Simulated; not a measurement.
**HfTi₂O₆: density, localisation and related maps**

Input

```
crystal:
  lattice:
    - [5.1767793963, -2.9049217638, 0.0333812076]
    - [5.1767793963, 2.9049217638, 0.0333812076]
    - [-0.0522403885, 0.0, 6.4759973864]
  atoms:
    - { symbol: Hf, position: [0.4986621099, 0.5013378901, 0.5] }
    - { symbol: Ti, position: [0.5006342357, 0.9994285254, 0.1623770629] }
    - { symbol: Ti, position: [0.0005714746, 0.4993657643, 0.8376229371] }
    - { symbol: O, position: [0.7839923049, 0.7790445249, 0.0023542475] }
    - { symbol: O, position: [0.420497104, 0.8019329785, 0.3253062963] }
    - { symbol: O, position: [0.7994432052, 0.422822931, 0.6751082478] }
    - { symbol: O, position: [0.1980670215, 0.579502896, 0.6746937037] }
    - { symbol: O, position: [0.577177069, 0.2005567948, 0.3248917522] }
    - { symbol: O, position: [0.2209554751, 0.2160076951, 0.9976457525] }
basis:
  ecutwfc: 420
kpoints:
  mp_grid: { grid: [6, 6, 4] }
hamiltonian:
  xc: pbe
scf:
  occupations: { method: fixed }
output:
  forces: true
  stress: true
  eigenvalues: true
  write_density: true
  write_potential: true
  elf: true
  volumetric_format: npy
relax:
  adjacent_minimum: "off"
  f_tol: 0.001
  max_steps: 60
  cell: { stress_tol: 0.01 }
```

Run with:

```sh
dft run input.yaml --threads 4 --pin off --max-ram 8192MiB --backend cpu --events-out ev --progress --plain --runs-dir out
```

Below, planes, directions and counts refer to the conventional cell (a = 5.81 Å, b = 10.35 Å, c = 6.48 Å, α = 90.02°, β = 90.00°, γ = 90.00°).

The fields are those of the run's last geometry, not of the input's.

Space group C222; a structure generated by program, which may or may not match a known phase; computed without spin polarisation.

The calculation used an electronic-structure code, DFT PBE, scalar-relativistic, plane waves, PAW.

Core electrons are frozen (PAW), and the valence fields are smoothed inside the atomic spheres.

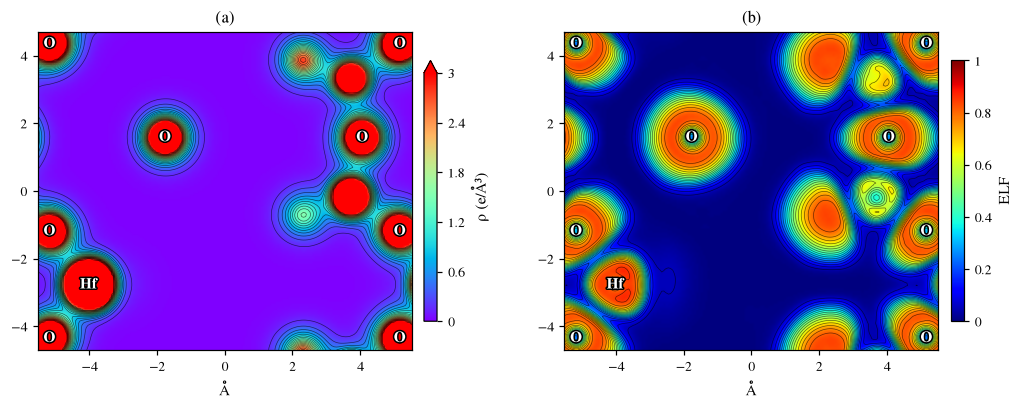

Figure 1. (a) valence charge density (pseudo); (b) electron localisation function on the (101) plane of the conventional cell.

**Describe what can be read from this map.**

Atoms in the plane: Hf and O. Atoms just off the plane (Ti, 0.3 Å away and O, 0.5 Å away) can leave unmarked features too. Hf–O (1.95 Å): the density is about 1.1 e/Å³ at the midpoint; the ELF peaks at about 0.80 in the valence shell of O, 0.6 Å from its nucleus, and drops to about 0.20 between the two atoms: no localised pair shows between them. Between the atoms the lowest density in this plane is 0.002 e/Å³. The features right at Hf lie inside the PAW spheres, where the map follows smoothed inner orbitals and isn't to be read closely.

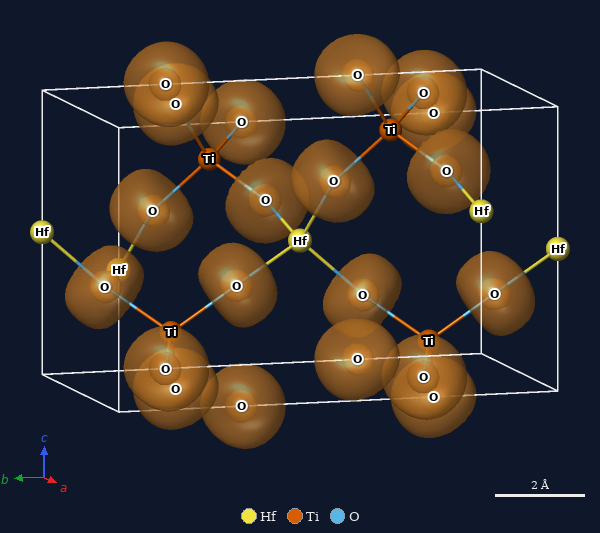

Figure 2. Isosurface of the ELF at 0.7 (orange), seen at an oblique angle. Core shells and regions of very low density are left out. Sticks mark near contacts.

**What do the ELF domains correspond to?**

At this value the surface marks out twelve regions wrapped around O (the valence shell of each), counted in one cell of 18 atoms. Regions shared between cells count once. Along the contacts the grid gives the following. Ti–O (1.82 Å): the ELF peaks at about 0.80 in the valence shell of O, 0.6 Å from its nucleus, and is about 0.25 at the midpoint; no shared electron pair shows on this line.

**Metal or insulator at this level of theory?**

It is gapped, with a Kohn–Sham gap of 3.7 eV on the k-point mesh, an upper bound to the gap of this method.

The PBE cell relaxation behind this (9 atoms in its input) took 2.8 min (wall time) on 4 threads of Arm Neoverse V1, with a peak memory of 0.77 GiB. The host was shared with other jobs. The program was a development build.
